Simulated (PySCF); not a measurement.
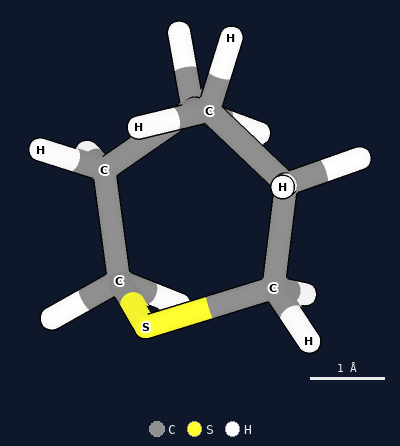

**Figure 1.** The structure (stick view, seen at a tilt). Bond lengths as drawn: C–C 1.52 to 1.53 Å, C–H 1.09 Å and C–S 1.82 Å.

# Run report: C6H12S, spin–spin coupling calculation

System: C6H12S (thiepane), SMILES C1CCCSCC1.
Method: PBE0/def2-SVP indirect spin-spin coupling, non-relativistic, gas phase (PySCF 2.14.0).

Some settings of this run were made unusual or wrong on purpose. The geometry comes from this level: GFN2-xTB.

**Output**
```
final grid: 143464 points
cycle   1  E = -633.3577236180  dE =  6.502e-01  |g| = 3.326e-01  |ddm| = 4.374e+00
cycle   2  E = -633.3574476385  dE =  2.760e-04  |g| = 3.598e-01  |ddm| = 9.504e-01
cycle   3  E = -633.3916233474  dE = -3.418e-02  |g| = 4.462e-02  |ddm| = 4.625e-01
cycle   4  E = -633.3920841294  dE = -4.608e-04  |g| = 1.537e-02  |ddm| = 1.151e-01
cycle   5  E = -633.3921440844  dE = -5.995e-05  |g| = 5.631e-03  |ddm| = 3.599e-02
cycle   6  E = -633.3921522150  dE = -8.131e-06  |g| = 7.912e-04  |ddm| = 8.546e-03
cycle   7  E = -633.3921523736  dE = -1.586e-07  |g| = 2.233e-04  |ddm| = 1.298e-03
cycle   8  E = -633.3921523866  dE = -1.293e-08  |g| = 4.612e-05  |ddm| = 3.595e-04
cycle   9  E = -633.3921523871  dE = -5.214e-10  |g| = 1.356e-05  |ddm| = 9.001e-05
converged SCF energy = -633.3921523871

Indirect spin-spin couplings (Hz)
  i      j    bonds     total        FC       PSO       DSO        SD
  0 C    1 C    1     80.655    80.472    -0.060     0.243         -
  0 C    2 C    2     -4.337    -4.223    -0.157     0.043         -
  0 C    3 C    3      0.246     0.226    -0.001     0.020         -
  0 C    4 S    3      1.184     1.253    -0.080     0.011         -
  0 C    5 C    2     -5.193    -5.139    -0.099     0.045         -
  0 C    6 C    1     84.017    84.010    -0.234     0.241         -
  0 C    7 H    1    164.489   162.799     0.740     0.950         -
  0 C    8 H    1    160.903   159.300     0.543     1.060         -
  0 C    9 H    2     -6.458    -6.592     0.143    -0.008         -
  0 C   10 H    2     -6.916    -6.979     0.108    -0.045         -
  0 C   11 H    3      4.212     4.110    -0.080     0.182         -
  0 C   12 H    3     10.100    10.226     0.228    -0.354         -
  0 C   14 H    4     -0.288    -0.185     0.177    -0.280         -
  0 C   15 H    3      0.641     0.624     0.054    -0.037         -
  0 C   16 H    3      7.948     8.075     0.224    -0.351         -
  0 C   17 H    2     -7.063    -7.109     0.093    -0.046         -
  0 C   18 H    2     -6.366    -6.468     0.124    -0.022         -
  1 C    2 C    1     81.566    81.590    -0.263     0.239         -
  1 C    3 C    2     -4.624    -4.504    -0.164     0.044         -
  1 C    4 S    3      0.221     0.200     0.019     0.002         -
  1 C    5 C    3      2.543     2.530    -0.036     0.049         -
  1 C    6 C    2     -4.016    -3.944    -0.108     0.036         -
  1 C    7 H    2     -6.318    -6.364     0.106    -0.060         -
  1 C    8 H    2     -7.182    -7.337     0.133     0.023         -
  1 C    9 H    1    155.482   153.767     0.683     1.032         -
  1 C   10 H    1    164.872   163.212     0.724     0.936         -
  1 C   11 H    2     -6.631    -6.732     0.114    -0.013         -
  1 C   12 H    2     -6.090    -6.147     0.114    -0.057         -
  1 C   13 H    3      2.352     2.283    -0.031     0.100         -
  1 C   14 H    3     10.212    10.357     0.220    -0.365         -
  1 C   16 H    4     -0.489    -0.385     0.202    -0.305         -
  1 C   17 H    3      1.290     1.243     0.018     0.029         -
  1 C   18 H    3     10.461    10.583     0.237    -0.360         -
  2 C    3 C    1     86.410    86.747    -0.585     0.248         -
  2 C    4 S    2      0.270     0.337    -0.072     0.005         -
  2 C    5 C    3     -0.404    -0.409    -0.004     0.009         -
  2 C    6 C    3      1.637     1.633     0.015    -0.011         -
  2 C    7 H    3      6.191     6.291     0.200    -0.300         -
  2 C    8 H    3      6.750     6.614    -0.180     0.316         -
  2 C    9 H    2     -7.111    -7.213     0.114    -0.012         -
  2 C   10 H    2     -6.815    -6.858     0.076    -0.033         -
  2 C   11 H    1    163.523   161.962     0.557     1.004         -
  2 C   12 H    1    159.973   158.305     0.727     0.942         -
  2 C   13 H    2     -4.687    -4.736     0.079    -0.030         -
  2 C   14 H    2     -5.309    -5.335     0.079    -0.053         -
  2 C   15 H    4      0.238     0.185    -0.022     0.075         -
  2 C   16 H    4     -0.574    -0.439     0.205    -0.340         -
  2 C   17 H    4      0.371     0.423     0.164    -0.216         -
  2 C   18 H    4     -0.342    -0.261     0.174    -0.255         -
  3 C    4 S    1    -11.220   -12.273     1.008     0.045         -
  3 C    5 C    2     -1.492    -1.413    -0.113     0.035         -
  3 C    6 C    3     -0.444    -0.439     0.003    -0.008         -
  3 C    7 H    4     -0.559    -0.479     0.229    -0.309         -
  3 C    8 H    4     -0.171    -0.238    -0.044     0.111         -
  3 C    9 H    3      4.064     3.980    -0.099     0.183         -
  3 C   10 H    3     11.794    11.902     0.235    -0.343         -
  3 C   11 H    2     -8.708    -8.768     0.045     0.016         -
  3 C   12 H    2     -4.469    -4.629     0.167    -0.007         -
  3 C   13 H    1    171.769   170.369     0.344     1.056         -
  3 C   14 H    1    179.578   178.173     0.410     0.995         -
  3 C   15 H    3      6.144     5.991    -0.199     0.352         -
  3 C   16 H    3      7.044     7.261     0.159    -0.376         -
  3 C   17 H    4     -0.191    -0.118     0.119    -0.193         -
  3 C   18 H    4      0.312     0.433     0.163    -0.284         -
  4 S    5 C    1    -11.125   -12.112     0.942     0.046         -
  4 S    6 C    2      0.762     0.779    -0.021     0.005         -
  4 S    8 H    4     -0.316    -0.345    -0.063     0.092         -
  4 S    9 H    4      0.151     0.024     0.148    -0.021         -
  4 S   11 H    3      0.413     0.405    -0.007     0.015         -
  4 S   12 H    3      2.670     2.861    -0.084    -0.107         -
  4 S   13 H    2     -0.294    -0.456     0.181    -0.018         -
  4 S   14 H    2      4.000     3.661     0.352    -0.013         -
  4 S   15 H    2     -0.195    -0.473     0.291    -0.013         -
  4 S   16 H    2      3.734     3.529     0.223    -0.017         -
  4 S   17 H    3      1.866     2.016    -0.045    -0.105         -
  4 S   18 H    3     -0.036    -0.080     0.062    -0.017         -
  5 C    6 C    1     86.236    86.338    -0.351     0.249         -
  5 C    7 H    3     11.861    11.960     0.254    -0.352         -
  5 C    8 H    3      2.317     2.264     0.010     0.044         -
  5 C   10 H    4     -0.341    -0.262     0.206    -0.284         -
  5 C   12 H    4     -0.318    -0.228     0.160    -0.250         -
  5 C   13 H    3      4.465     4.354    -0.139     0.250         -
  5 C   14 H    3      9.583     9.828     0.167    -0.412         -
  5 C   15 H    1    169.384   167.924     0.375     1.085         -
  5 C   16 H    1    182.308   180.899     0.410     0.998         -
  5 C   17 H    2     -4.314    -4.518     0.201     0.003         -
  5 C   18 H    2     -8.057    -8.085     0.039    -0.010         -
  6 C    7 H    2     -5.501    -5.580     0.115    -0.036         -
  6 C    8 H    2     -7.833    -7.965     0.107     0.025         -
  6 C    9 H    3      6.617     6.493    -0.131     0.255         -
  6 C   10 H    3      7.677     7.778     0.205    -0.307         -
  6 C   11 H    4     -0.197    -0.173     0.121    -0.145         -
  6 C   14 H    4     -0.240    -0.109     0.212    -0.343         -
  6 C   15 H    2     -5.151    -5.208     0.077    -0.020         -
  6 C   16 H    2     -4.681    -4.749     0.126    -0.058         -
  6 C   17 H    1    159.534   157.875     0.704     0.955         -
  6 C   18 H    1    164.931   163.323     0.655     0.953         -
  7 H    8 H    2    -14.068   -13.873     1.535    -1.730         -
  7 H    9 H    3      0.204     0.550     0.820    -1.166         -
  7 H   10 H    3      7.705     7.422    -0.374     0.658         -
  7 H   11 H    4     -0.400    -0.224     0.510    -0.685         -
  7 H   13 H    5     -0.403    -0.015     0.912    -1.300         -
  7 H   14 H    5     -0.495    -0.012     0.996    -1.479         -
  7 H   15 H    4     -0.818    -0.449     0.966    -1.334         -
  7 H   17 H    3      3.629     3.498    -0.001     0.132         -
  7 H   18 H    3      1.338     1.342     0.265    -0.269         -
  8 H    9 H    3      6.031     6.707     1.594    -2.270         -
  8 H   10 H    3      0.265     0.549     0.792    -1.077         -
  8 H   11 H    4      0.419    -0.496    -1.641     2.556         -
  8 H   12 H    4     -0.553    -0.193     0.913    -1.273         -
  8 H   13 H    5     -0.462    -0.074     0.674    -1.062         -
  8 H   14 H    5     -0.254     0.010     0.364    -0.629         -
  8 H   15 H    4     -0.400     0.012     0.821    -1.233         -
  8 H   16 H    4     -0.860    -0.457     0.742    -1.145         -
  8 H   17 H    3      8.020     8.778     1.718    -2.475         -
  8 H   18 H    3      3.852     3.552    -0.152     0.453         -
  9 H   10 H    2    -13.814   -13.564     1.542    -1.792         -
  9 H   11 H    3      8.361     9.140     1.743    -2.522         -
  9 H   12 H    3      0.929     0.972     0.307    -0.349         -
  9 H   13 H    4      0.386    -0.255    -1.064     1.706         -
  9 H   14 H    4     -0.668    -0.247     0.949    -1.370         -
  9 H   15 H    5      0.697    -0.218    -1.722     2.637         -
  9 H   16 H    5     -0.369    -0.098     0.616    -0.887         -
  9 H   17 H    4      0.192    -0.269    -0.893     1.354         -
  9 H   18 H    4     -0.712    -0.278     1.044    -1.478         -
 10 H   11 H    3      1.366     1.390     0.315    -0.340         -
 10 H   12 H    3      4.009     3.870    -0.082     0.221         -
 10 H   13 H    4     -0.651    -0.342     0.868    -1.177         -
 10 H   14 H    4      0.485     0.890     1.140    -1.545         -
 10 H   15 H    5     -0.210     0.024     0.665    -0.898         -
 10 H   16 H    5     -0.645    -0.151     1.068    -1.562         -
 10 H   17 H    4     -0.574    -0.356     0.545    -0.763         -
 10 H   18 H    4     -0.305     0.107     1.131    -1.543         -
 11 H   12 H    2    -13.462   -13.206     1.635    -1.891         -
 11 H   13 H    3      8.651     9.426     1.742    -2.517         -
 11 H   14 H    3      2.711     2.495     0.129     0.086         -
 11 H   15 H    5     -0.459    -0.063     0.704    -1.099         -
 11 H   16 H    5     -0.589     0.012     0.830    -1.431         -
 11 H   17 H    5     -0.304     0.065     0.888    -1.257         -
 11 H   18 H    5     -0.230    -0.003     0.510    -0.737         -
 12 H   13 H    3      2.000     1.849     0.190    -0.038         -
 12 H   14 H    3      2.266     2.154     0.243    -0.132         -
 12 H   16 H    5     -0.240     0.301     0.938    -1.479         -
 12 H   17 H    5     -0.348    -0.039     0.767    -1.076         -
 12 H   18 H    5     -0.297     0.153     0.992    -1.442         -
 13 H   14 H    2    -13.192   -13.100     1.718    -1.809         -
 13 H   15 H    4      0.865    -0.306    -1.871     3.042         -
 13 H   16 H    4     -0.302     0.052     0.461    -0.815         -
 13 H   18 H    5     -0.475     0.001     0.807    -1.283         -
 14 H   15 H    4     -0.579    -0.118     0.644    -1.104         -
 14 H   16 H    4     -0.239     0.606     0.919    -1.764         -
 14 H   18 H    5     -0.640    -0.039     0.822    -1.423         -
 15 H   16 H    2    -13.801   -13.747     1.677    -1.731         -
 15 H   17 H    3      4.954     4.599    -0.180     0.535         -
 15 H   18 H    3      8.152     8.895     1.651    -2.394         -
 16 H   17 H    3      0.478     0.582     0.623    -0.727         -
 16 H   18 H    3      5.609     5.264    -0.108     0.454         -
 17 H   18 H    2    -13.159   -12.883     1.692    -1.968         -
```

This output came from the following input.

**Input file**
```
{"job": {"kind": "j", "xc": "PBE0", "basis": "def2-SVP", "scf": {"aux": "cc-pvdz-ri", "max_cycle": 80}}, "charge": 0, "multiplicity": 1}
C     -0.589709    -1.286926     0.224279
C      0.710796    -1.018398    -0.543827
C      1.703478    -0.155885     0.239215
C      1.316661     1.309912     0.363248
S     -0.272028     1.609111     1.204858
C     -1.405321     1.119522    -0.134586
C     -1.754585    -0.365006    -0.140393
H     -0.914301    -2.313805     0.043472
H     -0.391799    -1.195118     1.293663
H      0.492327    -0.553781    -1.507645
H      1.200665    -1.972620    -0.750658
H      1.826140    -0.578022     1.239102
H      2.677532    -0.194238    -0.257887
H      1.254421     1.786825    -0.616575
H      2.053966     1.840887     0.965659
H     -0.925002     1.421125    -1.065219
H     -2.303745     1.721287     0.000067
H     -2.127830    -0.618142    -1.136683
H     -2.561468    -0.547476     0.572447
```

The first line tells a small driver script what to run in PySCF; the rest is the geometry in Å.

Launch command:
```bash
OMP_NUM_THREADS=1 python <driver script> task.json out
```

**What the run reported**

```tsv
quantity	value
outcome	converged
total energy	−633.392152 hartree
HOMO	−6.07 eV
LUMO	1.63 eV
dipole moment	1.65 D
hardware	1 CPU thread, shared host
wall time	28 s
peak memory	0.85 GiB
```

Some settings of this run were drawn to be unusual or wrong. It converged; results that depend on the unusual settings are not reference values.

Hardware: one thread of Intel Xeon Platinum 8488C. The machine was shared with other jobs.
